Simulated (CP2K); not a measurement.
# C7H16 (2,2-dimethylpentane): GFN0-xTB

What is the energy change on altering one bond length of C7H16 (2,2-dimethylpentane) at GFN0-xTB? The job is set up through an ASE script.

Program for the calculation: CP2K 2026.2.

2 further runs of the same task are left out: 1 that didn't finish, 1 set aside as unsound or not needed.

### 1 Starting point

The species is C7H16 (23 atoms), meant as a singlet with charge 0. SMILES: `CCCC(C)(C)C`. Geometry: relaxed at PBE0-D4/def2-TZVP. This is a higher conformer, about 10 kJ/mol above the lowest found by a separate search.

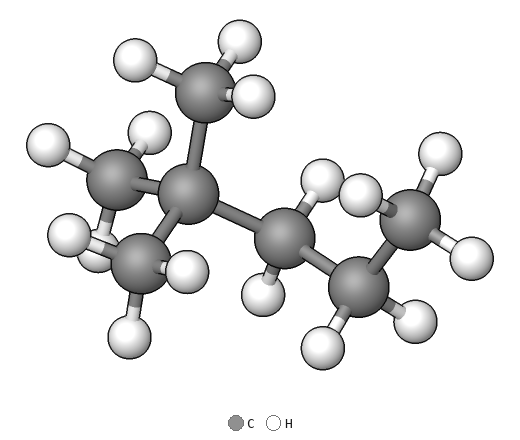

The structure, seen from a chosen angle (carbon grey, hydrogen white).

### 2 Energy and forces at GFN0-xTB

molecule.xyz

```xyz
23

C      1.915800    -1.580200     0.301900
C      0.510900    -1.791600    -0.241100
C     -0.160300    -0.592900    -0.906000
C     -0.524700     0.639700    -0.056100
C     -1.167800     0.224500     1.263300
C     -1.530700     1.465100    -0.858000
C      0.690700     1.524600     0.219400
H      2.373700    -2.536600     0.566200
H      2.560200    -1.097500    -0.438400
H      1.925000    -0.961400     1.200700
H      0.549600    -2.588000    -0.992400
H     -0.133300    -2.177200     0.556100
H     -1.090900    -0.960500    -1.354800
H      0.460400    -0.255400    -1.746000
H     -0.464500    -0.308400     1.907800
H     -2.030200    -0.427400     1.095100
H     -1.516900     1.103600     1.812400
H     -2.451500     0.901900    -1.034000
H     -1.793700     2.385000    -0.328000
H     -1.118400     1.746000    -1.831700
H      0.386200     2.432400     0.748700
H      1.169000     1.830500    -0.715500
H      1.441500     1.024000     0.830400
```

run.py

```python
import numpy as np
from ase.io import read
from ase.calculators.cp2k import CP2K

atoms = read("molecule.xyz")
atoms.set_cell([15.0, 15.0, 13.7])
atoms.center()
inp = """
&FORCE_EVAL
   METHOD QUICKSTEP
   &DFT
      # Quickstep
      &QS
         METHOD XTB
         EPS_DEFAULT 1.0E-10
         &XTB
            GFN_TYPE 0
            CHECK_ATOMIC_CHARGES F
         &END XTB
      &END QS
      &POISSON
         PERIODIC NONE
         POISSON_SOLVER ANALYTIC
      &END POISSON
      # SCF settings
      &SCF
         SCF_GUESS ATOMIC
         EPS_SCF 1.0E-06
         MAX_SCF 150
         ADDED_MOS 2
         &DIAGONALIZATION
            ALGORITHM STANDARD
         &END DIAGONALIZATION
         &MIXING
            METHOD DIRECT_P_MIXING
            ALPHA 0.4
         &END MIXING
         &SMEAR ON
            METHOD FERMI_DIRAC
            ELECTRONIC_TEMPERATURE [K] 300
         &END SMEAR
      &END SCF
      &PRINT
         &MOMENTS
            PERIODIC F
            REFERENCE COM
            MAX_MOMENT 1
         &END MOMENTS
         &MO ON
            ENERGIES T
            OCCUPATION_NUMBERS T
            NDIGITS 6
            &EACH
               QS_SCF 0
            &END EACH
            ADD_LAST NUMERIC
         &END MO
         &HIRSHFELD OFF
         &END HIRSHFELD
      &END PRINT
   &END DFT
   # atoms, cell and kinds
   &SUBSYS
   &END SUBSYS
&END FORCE_EVAL
"""
calc = CP2K(command="cp2k.psmp -s", label="gas", inp=inp, basis_set=None, basis_set_file=None, potential_file=None, pseudo_potential=None, xc=None, cutoff=None, max_scf=None, charge=None, uks=False,
            force_eval_method=None, print_level="LOW", poisson_solver=None, stress_tensor=False)
atoms.calc = calc
e = atoms.get_potential_energy()
f = atoms.get_forces()
print(f"energy = {e:.6f} eV")
print("forces (eV/angstrom):")
for s, v in zip(atoms.get_chemical_symbols(), f):
    print(f"{s:2s} {v[0]:10.5f} {v[1]:10.5f} {v[2]:10.5f}")
```

Started as:

```bash
$ OMP_NUM_THREADS=1 python run.py
```

The program printed:

```text
energy = -645.496882 eV
forces (eV/angstrom):
C     0.20083    0.12572    0.01014
C    -0.13675   -0.25658    0.10323
C    -0.04226    0.28533   -0.19509
C     0.09417   -0.11815    0.06279
C    -0.05931   -0.01446    0.09265
C    -0.08147    0.06708   -0.06856
C     0.01793    0.05189   -0.04709
H    -0.12906   -0.01244   -0.05889
H    -0.14384   -0.02842   -0.05757
H    -0.16048    0.00191   -0.02595
H     0.09914    0.11758   -0.02812
H     0.07891    0.16455    0.03674
H     0.04033   -0.00690    0.14598
H     0.06088   -0.00350    0.17806
H     0.03960    0.06201   -0.12867
H     0.10014    0.06207   -0.10903
H     0.05968    0.00119   -0.11964
H     0.11397   -0.03393    0.07388
H     0.08074   -0.10782    0.04381
H     0.06155   -0.08260    0.11632
H    -0.07878   -0.10605   -0.03568
H    -0.10719   -0.08931    0.01214
H    -0.10873   -0.07917   -0.00144
```

gas.out:

```text
CP2K| version string:                                       CP2K version 2026.2
 CP2K| Input file name                                                   gas.inp

 GLOBAL| Basis set file name                                           BASIS_SET
 GLOBAL| Potential file name                                           POTENTIAL
 GLOBAL| Coordinate file name                                      __STD_INPUT__
 GLOBAL| Method name                                                        CP2K
 GLOBAL| Project name                                                        gas
 GLOBAL| Run type                                                   ENERGY_FORCE
 GLOBAL| FFT library                                                       FFTW3
 GLOBAL| Diagonalization library                                       ScaLAPACK
 GLOBAL| Global print level                                                  LOW
 GLOBAL| Total number of message passing processes                             1
 GLOBAL| Number of threads for this process                                    1
 GLOBAL| CPU model name           Intel(R) Xeon(R) Platinum 8259CL CPU @ 2.50GHz

 GENERATE|  Preliminary Number of Bonds generated:                             0
 GENERATE|  Achieved consistency in connectivity generation.

 *** WARNING in qs_kind_types.F:2330 :: Information provided in the input ***
 *** file regarding BASIS for KIND <C> will be ignored!                   ***

 *** WARNING in qs_kind_types.F:2330 :: Information provided in the input ***
 *** file regarding BASIS for KIND <H> will be ignored!                   ***

 TOTAL NUMBERS AND MAXIMUM NUMBERS

  Total number of            - Atomic kinds:                                   2
                             - Atoms:                                         23
                             - Shell sets:                                    46
                             - Shells:                                        46
                             - Primitive Cartesian functions:                340
                             - Cartesian basis functions:                     60
                             - Spherical basis functions:                     60

  Maximum angular momentum of the orbital basis functions:                     1
                        added MOs                                         2    0
                        --------------------------------------------------------
                        Smear method:                                FERMI_DIRAC
                        Electronic temperature [K]:                        300.0
                        Electronic temperature [a.u.]:                  9.50E-04
                        Accuracy threshold:                             1.00E-10
                        --------------------------------------------------------
                        No outer SCF
 EEQ| Molecular solver time[s]                                             0.000

 Extrapolation method: initial_guess

 Number of electrons:                                                         44
 Number of occupied orbitals:                                                 22
 Number of molecular orbitals:                                                24

 Number of orbital functions:                                                 60
 Number of independent orbital functions:                                     60

 MO| EIGENVALUES AND OCCUPATION NUMBERS
 MO|
 MO|  Index      Eigenvalue [a.u.]        Eigenvalue [eV]             Occupation
 MO|      1              -0.639964             -17.414318               2.000000
 MO|      2              -0.631181             -17.175299               2.000000
 MO|      3              -0.623845             -16.975682               2.000000
 MO|      4              -0.623097             -16.955326               2.000000
 MO|      5              -0.617545             -16.804248               2.000000
 MO|      6              -0.600392             -16.337510               2.000000
 MO|      7              -0.576624             -15.690733               2.000000
 MO|      8              -0.563922             -15.345090               2.000000
 MO|      9              -0.555624             -15.119300               2.000000
 MO|     10              -0.550010             -14.966532               2.000000
 MO|     11              -0.541237             -14.727812               2.000000
 MO|     12              -0.535503             -14.571785               2.000000
 MO|     13              -0.525094             -14.288526               2.000000
 MO|     14              -0.519311             -14.131172               2.000000
 MO|     15              -0.516215             -14.046919               2.000000
 MO|     16              -0.510795             -13.899428               2.000000
 MO|     17              -0.503334             -13.696407               2.000000
 MO|     18              -0.492751             -13.408438               2.000000
 MO|     19              -0.490668             -13.351759               2.000000
 MO|     20              -0.474962             -12.924377               2.000000
 MO|     21              -0.471792             -12.838114               2.000000
 MO|     22              -0.465811             -12.675352               2.000000
 MO|     23              -0.152378              -4.146408               0.000000
 MO|     24              -0.148877              -4.051155               0.000000
 MO| Sum:                                                              44.000000
 MO| E(Fermi):           -0.184669 a.u.         -5.025093 eV
 MO| Band gap:            0.313433 a.u.          8.528944 eV

 Diagonalization                       Time:      0.00            -23.7215749601
  Core Hamiltonian energy:                                    -24.05935178102378
  Repulsive potential energy:                                   0.37113365261974
  SRB Correction energy:                                        0.00000000000000
  Charge equilibration energy:                                 -0.02539429667251
  Dispersion energy:                                           -0.00796253503805
  Electronic entropic energy:                                  -0.00000000000000
  Fermi energy:                                                -0.18466877935618

  Total energy:                                               -23.72157496011461

 TB_DIPOLE| Dipole type                                             non-periodic
 TB_DIPOLE| Ref. Point [Bohr]      14.01502473      14.29697916      12.81532460
 TB_DIPOLE| Moment [a.u.]           0.00409698      -0.02528610       0.02966874
 TB_DIPOLE| Moment [Debye]          0.01041348      -0.06427084       0.07541040
 TB_DIPOLE| Derivative [a.u.]       0.00000000       0.00000000       0.00000000

 MO| EIGENVALUES AND OCCUPATION NUMBERS
 MO|
 MO|  Index      Eigenvalue [a.u.]        Eigenvalue [eV]             Occupation
 MO|      1              -0.639964             -17.414318               2.000000
 MO|      2              -0.631181             -17.175299               2.000000
 MO|      3              -0.623845             -16.975682               2.000000
 MO|      4              -0.623097             -16.955326               2.000000
 MO|      5              -0.617545             -16.804248               2.000000
 MO|      6              -0.600392             -16.337510               2.000000
 MO|      7              -0.576624             -15.690733               2.000000
 MO|      8              -0.563922             -15.345090               2.000000
 MO|      9              -0.555624             -15.119300               2.000000
 MO|     10              -0.550010             -14.966532               2.000000
 MO|     11              -0.541237             -14.727812               2.000000
 MO|     12              -0.535503             -14.571785               2.000000
 MO|     13              -0.525094             -14.288526               2.000000
 MO|     14              -0.519311             -14.131172               2.000000
 MO|     15              -0.516215             -14.046919               2.000000
 MO|     16              -0.510795             -13.899428               2.000000
 MO|     17              -0.503334             -13.696407               2.000000
 MO|     18              -0.492751             -13.408438               2.000000
 MO|     19              -0.490668             -13.351759               2.000000
 MO|     20              -0.474962             -12.924377               2.000000
 MO|     21              -0.471792             -12.838114               2.000000
 MO|     22              -0.465811             -12.675352               2.000000
 MO|     23              -0.152378              -4.146408               0.000000
 MO|     24              -0.148877              -4.051155               0.000000
 MO| Sum:                                                              44.000000
 MO| E(Fermi):           -0.184669 a.u.         -5.025093 eV
 MO| Band gap:            0.313433 a.u.          8.528944 eV

 EEQ| Molecular solver time[s]                                             0.000
 EEQ| Molecular solver time[s]                                             0.000

 ENERGY| Total FORCE_EVAL ( QS ) energy [hartree]            -23.721574960114609

 -------------------------------------------------------------------------------
 -                                                                             -
 -                                T I M I N G                                  -
 -                                                                             -
 -------------------------------------------------------------------------------
 SUBROUTINE                       CALLS  ASD         SELF TIME        TOTAL TIME
                                MAXIMUM       AVERAGE  MAXIMUM  AVERAGE  MAXIMUM
 CP2K                                 1  1.0    0.090    0.090    0.144    0.144
 qs_forces                            1  2.0    0.000    0.000    0.023    0.023
 qs_energies                          1  3.0    0.000    0.000    0.015    0.015
 qs_init_subsys                       1  2.0    0.003    0.003    0.015    0.015
 read_input                           1  2.0    0.008    0.008    0.013    0.013
 build_gfn0_xtb_matrices              2  4.0    0.011    0.011    0.013    0.013
 parser_read_line                   273  4.4    0.000    0.000    0.007    0.007
 parser_read_line_low                 3  4.3    0.007    0.007    0.007    0.007
 qs_energies_init_hamiltonians        1  4.0    0.000    0.000    0.006    0.006
 section_vals_parse                  21  6.0    0.001    0.001    0.005    0.005
 init_scf_run                         1  4.0    0.000    0.000    0.004    0.004
 cp_dbcsr_plus_fm_fm_t                3  7.0    0.000    0.000    0.004    0.004
 scf_c_write_parameters               1  3.0    0.004    0.004    0.004    0.004
 do_nonscf                            1  4.0    0.000    0.000    0.003    0.003
 qs_env_rebuild_pw_env                3  3.7    0.000    0.000    0.003    0.003
 -------------------------------------------------------------------------------

 -------------------------------------------------------------------------------
```

Run time: 2.3 s. Hardware: 1 thread of Intel Xeon Platinum 8259CL at 2.50GHz (Skylake/Cascade Lake), shared host; peak memory 0.18 GiB.

(Part 1 of 2 ends here.)
